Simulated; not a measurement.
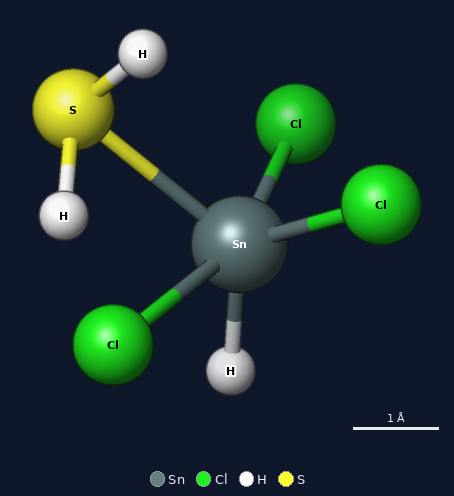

The structure as given in the input (ball-and-stick view, seen at a tilt). Sticks mark near contacts.

**Run report: SnH$_{3}$SCl$_{3}$, molecular dynamics (part 1 of 3)**

The run: molecular dynamics of SnH$_{3}$SCl$_{3}$. Method and program: RKS B3LYP-D4/def2-SVP.

It belongs to a series of runs on one base structure; here: dynamics from the highest image of the converged band.

### Input file
```yaml
crystal:
  periodic: [false, false, false]
  atoms:
    - { symbol: Sn, position_ang: [0.124404, 0.290351, 0.041401] }
    - { symbol: Cl, position_ang: [0.722427, -0.628049, 2.540501] }
    - { symbol: Cl, position_ang: [2.157265, -0.567342, -0.7692] }
    - { symbol: Cl, position_ang: [-0.492244, 1.734566, -1.760228] }
    - { symbol: H, position_ang: [-1.277385, -0.668505, 0.178847] }
    - { symbol: S, position_ang: [0.83156, 2.312792, 1.551117] }
    - { symbol: H, position_ang: [2.095911, 2.229056, 1.068103] }
    - { symbol: H, position_ang: [0.961061, 1.03123, 2.424657] }
basis:
  gaussian: { orbitals: def2-SVP }
hamiltonian:
  xc: b3lyp
  dispersion: d4
md:
  timestep: 0.5
  n_steps: 200
  ensemble: nve
  temperature: 100.0
  initial_velocities: maxwell_boltzmann
  seed: 3506
```

Launch command:
```bash
dft run input.yaml --threads 4 --pin off --max-ram 5120MiB --backend cpu --events-out ev --progress --plain --runs-dir out
```

### The program's output
```
Engine: dft, aarch64-unknown-linux-gnu
Functional definition: B3LYP
  parameter a0 = 0.2
  parameter ax = 0.72
  parameter ac = 0.81
  exchange = (1 - a0 - ax)*slater_x + ax*b88_x + a0*exact_x
  correlation = (1 - ac)*vwn_rpa_c + ac*lyp_c
1214 factors; integrals over basis functions are off by at most 3.4e-4 eV
mean field evaluation 1: about -54272.7456 eV, gradient 2.4e1 eV
mean field evaluation 2: about -54270.9118 eV, gradient 3.6e1 eV
mean field evaluation 4: about -54274.4379 eV, gradient 1.1e0 eV
mean field evaluation 8: about -54274.4421 eV, gradient 1.6e-2 eV
mean field -54274.44209048 eV, -1994.5489582870 hartree, gradient 2.0e-5 eV, S^2 0.000000; 0 other end points of the search recorded, 0 dependent functions left out
the calculation of the forces begins
reference -54274.44235274 eV, -1994.5489679249 hartree; 46, 46 occupied and 67, 67 virtual orbitals, 1214 factors
md step     0: t =     0.00 fs  T =   100.0 K  F+E_penalty+E_count = -54274.97969587 eV  E_kin = 0.077556 eV  conserved = -54274.90213987 eV  (25 SCF iters)
these checks for a lower state are left out or cut short: starts, cluster_reference, orbital_swaps, neighbouring_geometries, increment
1214 factors; integrals over basis functions are off by at most 3.4e-4 eV
mean field evaluation 16: about -54274.4397 eV, gradient 4.7e-1 eV
mean field -54274.44112844 eV, -1994.5489229328 hartree, gradient 1.7e-5 eV, S^2 0.000000; 0 other end points of the search recorded, 0 dependent functions left out
the calculation of the forces begins
reference -54274.44139065 eV, -1994.5489325688 hartree; 46, 46 occupied and 67, 67 virtual orbitals, 1214 factors
md step     1: t =     0.50 fs  T =    98.9 K  F+E_penalty+E_count = -54274.97887468 eV  E_kin = 0.076741 eV  conserved = -54274.90213326 eV  (22 SCF iters)
[... from here on the SCF iterations and repeated set-up lines of each step are left out, up to the last step ...]
md step     2: t =     1.00 fs  T =    96.0 K  F+E_penalty+E_count = -54274.97654816 eV  E_kin = 0.074441 eV  conserved = -54274.90210668 eV  (23 SCF iters)
md step     3: t =     1.50 fs  T =    91.7 K  F+E_penalty+E_count = -54274.97314926 eV  E_kin = 0.071083 eV  conserved = -54274.90206578 eV  (24 SCF iters)
md step     4: t =     2.00 fs  T =    86.8 K  F+E_penalty+E_count = -54274.96933351 eV  E_kin = 0.067313 eV  conserved = -54274.90202059 eV  (24 SCF iters)
md step     5: t =     2.50 fs  T =    82.3 K  F+E_penalty+E_count = -54274.96581568 eV  E_kin = 0.063832 eV  conserved = -54274.90198391 eV  (22 SCF iters)
md step     6: t =     3.00 fs  T =    78.9 K  F+E_penalty+E_count = -54274.96317346 eV  E_kin = 0.061207 eV  conserved = -54274.90196626 eV  (23 SCF iters)
md step     7: t =     3.50 fs  T =    77.0 K  F+E_penalty+E_count = -54274.96168536 eV  E_kin = 0.059713 eV  conserved = -54274.90197234 eV  (23 SCF iters)
md step     8: t =     4.00 fs  T =    76.4 K  F+E_penalty+E_count = -54274.96125899 eV  E_kin = 0.059260 eV  conserved = -54274.90199902 eV  (22 SCF iters)
md step     9: t =     4.50 fs  T =    76.6 K  F+E_penalty+E_count = -54274.96147718 eV  E_kin = 0.059440 eV  conserved = -54274.90203697 eV  (23 SCF iters)
md step    10: t =     5.00 fs  T =    76.9 K  F+E_penalty+E_count = -54274.96174139 eV  E_kin = 0.059667 eV  conserved = -54274.90207436 eV  (23 SCF iters)
md step    11: t =     5.50 fs  T =    76.5 K  F+E_penalty+E_count = -54274.96145759 eV  E_kin = 0.059357 eV  conserved = -54274.90210027 eV  (23 SCF iters)
md step    12: t =     6.00 fs  T =    74.9 K  F+E_penalty+E_count = -54274.96020339 eV  E_kin = 0.058095 eV  conserved = -54274.90210889 eV  (23 SCF iters)
md step    13: t =     6.50 fs  T =    71.9 K  F+E_penalty+E_count = -54274.95782610 eV  E_kin = 0.055727 eV  conserved = -54274.90209935 eV  (23 SCF iters)
md step    14: t =     7.00 fs  T =    67.5 K  F+E_penalty+E_count = -54274.95445923 eV  E_kin = 0.052384 eV  conserved = -54274.90207550 eV  (23 SCF iters)
md step    15: t =     7.50 fs  T =    62.4 K  F+E_penalty+E_count = -54274.95046652 eV  E_kin = 0.048423 eV  conserved = -54274.90204368 eV  (23 SCF iters)
md step    16: t =     8.00 fs  T =    57.2 K  F+E_penalty+E_count = -54274.94634225 eV  E_kin = 0.044331 eV  conserved = -54274.90201115 eV  (23 SCF iters)
md step    17: t =     8.50 fs  T =    52.4 K  F+E_penalty+E_count = -54274.94259681 eV  E_kin = 0.040612 eV  conserved = -54274.90198450 eV  (23 SCF iters)
md step    18: t =     9.00 fs  T =    48.6 K  F+E_penalty+E_count = -54274.93965219 eV  E_kin = 0.037684 eV  conserved = -54274.90196834 eV  (23 SCF iters)
md step    19: t =     9.50 fs  T =    46.2 K  F+E_penalty+E_count = -54274.93776468 eV  E_kin = 0.035799 eV  conserved = -54274.90196538 eV  (23 SCF iters)
md step    20: t =    10.00 fs  T =    45.1 K  F+E_penalty+E_count = -54274.93698185 eV  E_kin = 0.035006 eV  conserved = -54274.90197586 eV  (23 SCF iters)
md step    21: t =    10.50 fs  T =    45.3 K  F+E_penalty+E_count = -54274.93713834 eV  E_kin = 0.035141 eV  conserved = -54274.90199739 eV  (25 SCF iters)
md step    22: t =    11.00 fs  T =    46.2 K  F+E_penalty+E_count = -54274.93789171 eV  E_kin = 0.035866 eV  conserved = -54274.90202614 eV  (23 SCF iters)
md step    23: t =    11.50 fs  T =    47.4 K  F+E_penalty+E_count = -54274.93879133 eV  E_kin = 0.036736 eV  conserved = -54274.90205574 eV  (24 SCF iters)
md step    24: t =    12.00 fs  T =    48.1 K  F+E_penalty+E_count = -54274.93937786 eV  E_kin = 0.037299 eV  conserved = -54274.90207911 eV  (24 SCF iters)
md step    25: t =    12.50 fs  T =    48.0 K  F+E_penalty+E_count = -54274.93929497 eV  E_kin = 0.037205 eV  conserved = -54274.90208965 eV  (23 SCF iters)
md step    26: t =    13.00 fs  T =    46.8 K  F+E_penalty+E_count = -54274.93839226 eV  E_kin = 0.036309 eV  conserved = -54274.90208326 eV  (23 SCF iters)
md step    27: t =    13.50 fs  T =    44.8 K  F+E_penalty+E_count = -54274.93678910 eV  E_kin = 0.034730 eV  conserved = -54274.90205944 eV  (22 SCF iters)
md step    28: t =    14.00 fs  T =    42.4 K  F+E_penalty+E_count = -54274.93487441 eV  E_kin = 0.032850 eV  conserved = -54274.90202392 eV  (23 SCF iters)
md step    29: t =    14.50 fs  T =    40.3 K  F+E_penalty+E_count = -54274.93322103 eV  E_kin = 0.031235 eV  conserved = -54274.90198560 eV  (23 SCF iters)
md step    30: t =    15.00 fs  T =    39.3 K  F+E_penalty+E_count = -54274.93243450 eV  E_kin = 0.030478 eV  conserved = -54274.90195683 eV  (23 SCF iters)
md step    31: t =    15.50 fs  T =    40.0 K  F+E_penalty+E_count = -54274.93296726 eV  E_kin = 0.031020 eV  conserved = -54274.90194742 eV  (23 SCF iters)
md step    32: t =    16.00 fs  T =    42.6 K  F+E_penalty+E_count = -54274.93496717 eV  E_kin = 0.033006 eV  conserved = -54274.90196155 eV  (23 SCF iters)
md step    33: t =    16.50 fs  T =    46.7 K  F+E_penalty+E_count = -54274.93821454 eV  E_kin = 0.036219 eV  conserved = -54274.90199573 eV  (23 SCF iters)
md step    34: t =    17.00 fs  T =    51.7 K  F+E_penalty+E_count = -54274.94217533 eV  E_kin = 0.040135 eV  conserved = -54274.90204026 eV  (23 SCF iters)
md step    35: t =    17.50 fs  T =    56.8 K  F+E_penalty+E_count = -54274.94615125 eV  E_kin = 0.044069 eV  conserved = -54274.90208262 eV  (24 SCF iters)
md step    36: t =    18.00 fs  T =    61.1 K  F+E_penalty+E_count = -54274.94947297 eV  E_kin = 0.047361 eV  conserved = -54274.90211211 eV  (29 SCF iters)
md step    37: t =    18.50 fs  T =    63.9 K  F+E_penalty+E_count = -54274.95167049 eV  E_kin = 0.049548 eV  conserved = -54274.90212221 eV  (29 SCF iters)
md step    38: t =    19.00 fs  T =    65.1 K  F+E_penalty+E_count = -54274.95257518 eV  E_kin = 0.050463 eV  conserved = -54274.90211232 eV  (29 SCF iters)
md step    39: t =    19.50 fs  T =    64.8 K  F+E_penalty+E_count = -54274.95233366 eV  E_kin = 0.050247 eV  conserved = -54274.90208631 eV  (29 SCF iters)
md step    40: t =    20.00 fs  T =    63.6 K  F+E_penalty+E_count = -54274.95134757 eV  E_kin = 0.049296 eV  conserved = -54274.90205165 eV  (29 SCF iters)
md step    41: t =    20.50 fs  T =    62.1 K  F+E_penalty+E_count = -54274.95016336 eV  E_kin = 0.048147 eV  conserved = -54274.90201600 eV  (24 SCF iters)
md step    42: t =    21.00 fs  T =    61.1 K  F+E_penalty+E_count = -54274.94934809 eV  E_kin = 0.047362 eV  conserved = -54274.90198652 eV  (26 SCF iters)
md step    43: t =    21.50 fs  T =    61.1 K  F+E_penalty+E_count = -54274.94937417 eV  E_kin = 0.047406 eV  conserved = -54274.90196858 eV  (24 SCF iters)
md step    44: t =    22.00 fs  T =    62.6 K  F+E_penalty+E_count = -54274.95053203 eV  E_kin = 0.048567 eV  conserved = -54274.90196530 eV  (23 SCF iters)
md step    45: t =    22.50 fs  T =    65.6 K  F+E_penalty+E_count = -54274.95287988 eV  E_kin = 0.050903 eV  conserved = -54274.90197707 eV  (24 SCF iters)
md step    46: t =    23.00 fs  T =    69.9 K  F+E_penalty+E_count = -54274.95623600 eV  E_kin = 0.054234 eV  conserved = -54274.90200195 eV  (24 SCF iters)
md step    47: t =    23.50 fs  T =    75.0 K  F+E_penalty+E_count = -54274.96021211 eV  E_kin = 0.058177 eV  conserved = -54274.90203523 eV  (23 SCF iters)
md step    48: t =    24.00 fs  T =    80.2 K  F+E_penalty+E_count = -54274.96428689 eV  E_kin = 0.062217 eV  conserved = -54274.90207020 eV  (23 SCF iters)
md step    49: t =    24.50 fs  T =    84.9 K  F+E_penalty+E_count = -54274.96791096 eV  E_kin = 0.065811 eV  conserved = -54274.90209971 eV  (24 SCF iters)
md step    50: t =    25.00 fs  T =    88.3 K  F+E_penalty+E_count = -54274.97062654 eV  E_kin = 0.068510 eV  conserved = -54274.90211660 eV  (29 SCF iters)
md step    51: t =    25.50 fs  T =    90.3 K  F+E_penalty+E_count = -54274.97218088 eV  E_kin = 0.070065 eV  conserved = -54274.90211564 eV  (29 SCF iters)
md step    52: t =    26.00 fs  T =    90.9 K  F+E_penalty+E_count = -54274.97260319 eV  E_kin = 0.070507 eV  conserved = -54274.90209600 eV  (29 SCF iters)
md step    53: t =    26.50 fs  T =    90.5 K  F+E_penalty+E_count = -54274.97221396 eV  E_kin = 0.070152 eV  conserved = -54274.90206242 eV  (23 SCF iters)
md step    54: t =    27.00 fs  T =    89.6 K  F+E_penalty+E_count = -54274.97155022 eV  E_kin = 0.069526 eV  conserved = -54274.90202399 eV  (23 SCF iters)
md step    55: t =    27.50 fs  T =    89.3 K  F+E_penalty+E_count = -54274.97121779 eV  E_kin = 0.069225 eV  conserved = -54274.90199271 eV  (23 SCF iters)
md step    56: t =    28.00 fs  T =    89.9 K  F+E_penalty+E_count = -54274.97170740 eV  E_kin = 0.069729 eV  conserved = -54274.90197873 eV  (23 SCF iters)
md step    57: t =    28.50 fs  T =    91.9 K  F+E_penalty+E_count = -54274.97323893 eV  E_kin = 0.071252 eV  conserved = -54274.90198654 eV  (23 SCF iters)
md step    58: t =    29.00 fs  T =    95.0 K  F+E_penalty+E_count = -54274.97569170 eV  E_kin = 0.073678 eV  conserved = -54274.90201328 eV  (22 SCF iters)
md step    59: t =    29.50 fs  T =    98.8 K  F+E_penalty+E_count = -54274.97864841 eV  E_kin = 0.076599 eV  conserved = -54274.90204979 eV  (22 SCF iters)
md step    60: t =    30.00 fs  T =   102.4 K  F+E_penalty+E_count = -54274.98153607 eV  E_kin = 0.079452 eV  conserved = -54274.90208423 eV  (23 SCF iters)
md step    61: t =    30.50 fs  T =   105.3 K  F+E_penalty+E_count = -54274.98380953 eV  E_kin = 0.081704 eV  conserved = -54274.90210593 eV  (23 SCF iters)
md step    62: t =    31.00 fs  T =   107.0 K  F+E_penalty+E_count = -54274.98511529 eV  E_kin = 0.083006 eV  conserved = -54274.90210957 eV  (23 SCF iters)
md step    63: t =    31.50 fs  T =   107.4 K  F+E_penalty+E_count = -54274.98538384 eV  E_kin = 0.083289 eV  conserved = -54274.90209447 eV  (23 SCF iters)
md step    64: t =    32.00 fs  T =   106.7 K  F+E_penalty+E_count = -54274.98483928 eV  E_kin = 0.082774 eV  conserved = -54274.90206513 eV  (26 SCF iters)
md step    65: t =    32.50 fs  T =   105.6 K  F+E_penalty+E_count = -54274.98393294 eV  E_kin = 0.081904 eV  conserved = -54274.90202872 eV  (23 SCF iters)
md step    66: t =    33.00 fs  T =   104.7 K  F+E_penalty+E_count = -54274.98323204 eV  E_kin = 0.081239 eV  conserved = -54274.90199319 eV  (22 SCF iters)
md step    67: t =    33.50 fs  T =   104.9 K  F+E_penalty+E_count = -54274.98329404 eV  E_kin = 0.081328 eV  conserved = -54274.90196566 eV  (23 SCF iters)
md step    68: t =    34.00 fs  T =   106.5 K  F+E_penalty+E_count = -54274.98455317 eV  E_kin = 0.082602 eV  conserved = -54274.90195132 eV  (23 SCF iters)
md step    69: t =    34.50 fs  T =   110.0 K  F+E_penalty+E_count = -54274.98723661 eV  E_kin = 0.085284 eV  conserved = -54274.90195288 eV  (23 SCF iters)
md step    70: t =    35.00 fs  T =   115.2 K  F+E_penalty+E_count = -54274.99132032 eV  E_kin = 0.089350 eV  conserved = -54274.90197038 eV  (23 SCF iters)
md step    71: t =    35.50 fs  T =   121.9 K  F+E_penalty+E_count = -54274.99652885 eV  E_kin = 0.094528 eV  conserved = -54274.90200116 eV  (22 SCF iters)
md step    72: t =    36.00 fs  T =   129.4 K  F+E_penalty+E_count = -54275.00237959 eV  E_kin = 0.100340 eV  conserved = -54274.90203978 eV  (23 SCF iters)
md step    73: t =    36.50 fs  T =   136.9 K  F+E_penalty+E_count = -54275.00826887 eV  E_kin = 0.106190 eV  conserved = -54274.90207887 eV  (23 SCF iters)
md step    74: t =    37.00 fs  T =   143.7 K  F+E_penalty+E_count = -54275.01359063 eV  E_kin = 0.111480 eV  conserved = -54274.90211015 eV  (23 SCF iters)
md step    75: t =    37.50 fs  T =   149.2 K  F+E_penalty+E_count = -54275.01787064 eV  E_kin = 0.115745 eV  conserved = -54274.90212539 eV  (24 SCF iters)
md step    76: t =    38.00 fs  T =   153.1 K  F+E_penalty+E_count = -54275.02089219 eV  E_kin = 0.118773 eV  conserved = -54274.90211927 eV  (23 SCF iters)
md step    77: t =    38.50 fs  T =   155.6 K  F+E_penalty+E_count = -54275.02277733 eV  E_kin = 0.120686 eV  conserved = -54274.90209104 eV  (23 SCF iters)
md step    78: t =    39.00 fs  T =   157.2 K  F+E_penalty+E_count = -54275.02399256 eV  E_kin = 0.121946 eV  conserved = -54274.90204635 eV  (22 SCF iters)
md step    79: t =    39.50 fs  T =   158.9 K  F+E_penalty+E_count = -54275.02525743 eV  E_kin = 0.123261 eV  conserved = -54274.90199620 eV  (23 SCF iters)
md step    80: t =    40.00 fs  T =   161.7 K  F+E_penalty+E_count = -54275.02736723 eV  E_kin = 0.125412 eV  conserved = -54274.90195510 eV  (22 SCF iters)
md step    81: t =    40.50 fs  T =   166.4 K  F+E_penalty+E_count = -54275.03097003 eV  E_kin = 0.129034 eV  conserved = -54274.90193567 eV  (23 SCF iters)
md step    82: t =    41.00 fs  T =   173.3 K  F+E_penalty+E_count = -54275.03637026 eV  E_kin = 0.134426 eV  conserved = -54274.90194466 eV  (22 SCF iters)
md step    83: t =    41.50 fs  T =   182.4 K  F+E_penalty+E_count = -54275.04342588 eV  E_kin = 0.141446 eV  conserved = -54274.90198016 eV  (23 SCF iters)
md step    84: t =    42.00 fs  T =   192.8 K  F+E_penalty+E_count = -54275.05157812 eV  E_kin = 0.149546 eV  conserved = -54274.90203236 eV  (23 SCF iters)
md step    85: t =    42.50 fs  T =   203.6 K  F+E_penalty+E_count = -54275.06000236 eV  E_kin = 0.157915 eV  conserved = -54274.90208736 eV  (23 SCF iters)
md step    86: t =    43.00 fs  T =   213.6 K  F+E_penalty+E_count = -54275.06782559 eV  E_kin = 0.165694 eV  conserved = -54274.90213152 eV  (23 SCF iters)
md step    87: t =    43.50 fs  T =   222.0 K  F+E_penalty+E_count = -54275.07433905 eV  E_kin = 0.172184 eV  conserved = -54274.90215518 eV  (25 SCF iters)
md step    88: t =    44.00 fs  T =   228.2 K  F+E_penalty+E_count = -54275.07914819 eV  E_kin = 0.176993 eV  conserved = -54274.90215554 eV  (23 SCF iters)
md step    89: t =    44.50 fs  T =   232.2 K  F+E_penalty+E_count = -54275.08222702 eV  E_kin = 0.180092 eV  conserved = -54274.90213467 eV  (23 SCF iters)
md step    90: t =    45.00 fs  T =   234.4 K  F+E_penalty+E_count = -54275.08388563 eV  E_kin = 0.181786 eV  conserved = -54274.90209922 eV  (23 SCF iters)
md step    91: t =    45.50 fs  T =   235.5 K  F+E_penalty+E_count = -54275.08467011 eV  E_kin = 0.182613 eV  conserved = -54274.90205756 eV  (23 SCF iters)
md step    92: t =    46.00 fs  T =   236.2 K  F+E_penalty+E_count = -54275.08523030 eV  E_kin = 0.183212 eV  conserved = -54274.90201820 eV  (23 SCF iters)
md step    93: t =    46.50 fs  T =   237.5 K  F+E_penalty+E_count = -54275.08618399 eV  E_kin = 0.184196 eV  conserved = -54274.90198837 eV  (22 SCF iters)
md step    94: t =    47.00 fs  T =   239.9 K  F+E_penalty+E_count = -54275.08800070 eV  E_kin = 0.186028 eV  conserved = -54274.90197312 eV  (23 SCF iters)
md step    95: t =    47.50 fs  T =   243.6 K  F+E_penalty+E_count = -54275.09092044 eV  E_kin = 0.188946 eV  conserved = -54274.90197482 eV  (23 SCF iters)
md step    96: t =    48.00 fs  T =   248.8 K  F+E_penalty+E_count = -54275.09491623 eV  E_kin = 0.192924 eV  conserved = -54274.90199270 eV  (22 SCF iters)
md step    97: t =    48.50 fs  T =   254.9 K  F+E_penalty+E_count = -54275.09970550 eV  E_kin = 0.197682 eV  conserved = -54274.90202327 eV  (23 SCF iters)
md step    98: t =    49.00 fs  T =   261.4 K  F+E_penalty+E_count = -54275.10480864 eV  E_kin = 0.202749 eV  conserved = -54274.90206009 eV  (23 SCF iters)
md step    99: t =    49.50 fs  T =   267.6 K  F+E_penalty+E_count = -54275.10965061 eV  E_kin = 0.207555 eV  conserved = -54274.90209530 eV  (23 SCF iters)
md step   100: t =    50.00 fs  T =   272.8 K  F+E_penalty+E_count = -54275.11368894 eV  E_kin = 0.211569 eV  conserved = -54274.90212033 eV  (23 SCF iters)
md step   101: t =    50.50 fs  T =   276.5 K  F+E_penalty+E_count = -54275.11654656 eV  E_kin = 0.214419 eV  conserved = -54274.90212803 eV  (23 SCF iters)
md step   102: t =    51.00 fs  T =   278.5 K  F+E_penalty+E_count = -54275.11811789 eV  E_kin = 0.216002 eV  conserved = -54274.90211595 eV  (23 SCF iters)
md step   103: t =    51.50 fs  T =   279.2 K  F+E_penalty+E_count = -54275.11861101 eV  E_kin = 0.216525 eV  conserved = -54274.90208643 eV  (23 SCF iters)
md step   104: t =    52.00 fs  T =   279.1 K  F+E_penalty+E_count = -54275.11850743 eV  E_kin = 0.216461 eV  conserved = -54274.90204686 eV  (23 SCF iters)
md step   105: t =    52.50 fs  T =   279.1 K  F+E_penalty+E_count = -54275.11843951 eV  E_kin = 0.216431 eV  conserved = -54274.90200863 eV  (22 SCF iters)
md step   106: t =    53.00 fs  T =   279.8 K  F+E_penalty+E_count = -54275.11901507 eV  E_kin = 0.217032 eV  conserved = -54274.90198272 eV  (23 SCF iters)
md step   107: t =    53.50 fs  T =   282.0 K  F+E_penalty+E_count = -54275.12064788 eV  E_kin = 0.218672 eV  conserved = -54274.90197586 eV  (23 SCF iters)
md step   108: t =    54.00 fs  T =   285.6 K  F+E_penalty+E_count = -54275.12345202 eV  E_kin = 0.221464 eV  conserved = -54274.90198850 eV  (22 SCF iters, 3 dispersion substeps)
md step   109: t =    54.50 fs  T =   290.4 K  F+E_penalty+E_count = -54275.12723388 eV  E_kin = 0.225219 eV  conserved = -54274.90201504 eV  (25 SCF iters, 3 dispersion substeps)
md step   110: t =    55.00 fs  T =   296.0 K  F+E_penalty+E_count = -54275.13157772 eV  E_kin = 0.229531 eV  conserved = -54274.90204654 eV  (23 SCF iters, 3 dispersion substeps)
```

Time and hardware: the B3LYP-D4/def2-SVP dynamics run behind this (8 atoms in its input) took 6.9 min of wall time on 4 threads of Arm Neoverse V2, with a peak memory of 0.32 GiB. The host was shared, so the time is rough. The program was a development build.
